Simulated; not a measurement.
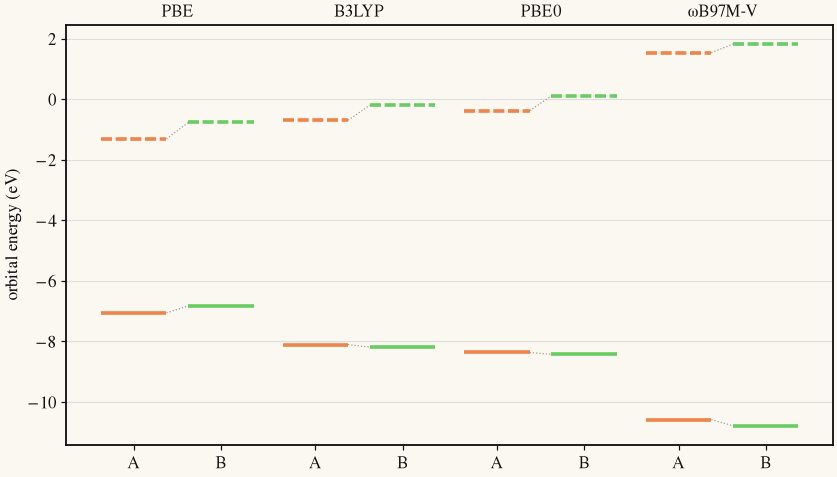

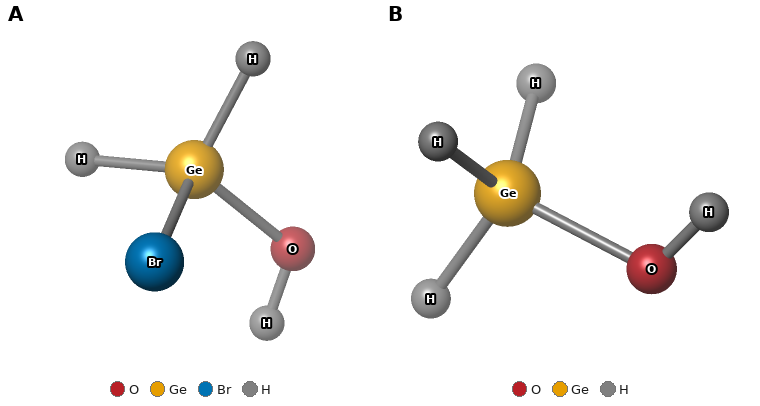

One change: A, GeH₃OBr (SMILES [OH][GeH2][Br]), becomes B, GeH₄O (SMILES [OH][GeH3]). Br on Ge is replaced by H. HOMO (solid) and LUMO (dashed) computed in def2-TZVPP at PBE0-D4/def2-TZVP geometries, both minima by their frequencies, gas phase. Empty levels above zero depend strongly on the basis.

Q: What does the change do to HOMO and LUMO?

A: PBE: the HOMO rises by 0.24 eV, the LUMO rises by 0.54 eV, and the separation goes from 5.75 to 6.05 eV. B3LYP: the HOMO falls by 0.08 eV, the LUMO rises by 0.50 eV, and the separation goes from 7.41 to 7.99 eV. PBE0: the HOMO falls by 0.06 eV, the LUMO rises by 0.49 eV, and the separation goes from 7.98 to 8.54 eV. ωB97M-V: the HOMO falls by 0.21 eV, the LUMO rises by 0.28 eV, and the separation goes from 12.12 to 12.61 eV.

Q: Do the functionals agree on the effect?

A: Not on every direction; the HOMO shift lies between −0.21 and 0.24 eV and the LUMO shift between 0.28 and 0.54 eV, while the separations themselves differ by up to 6.6 eV between functionals.
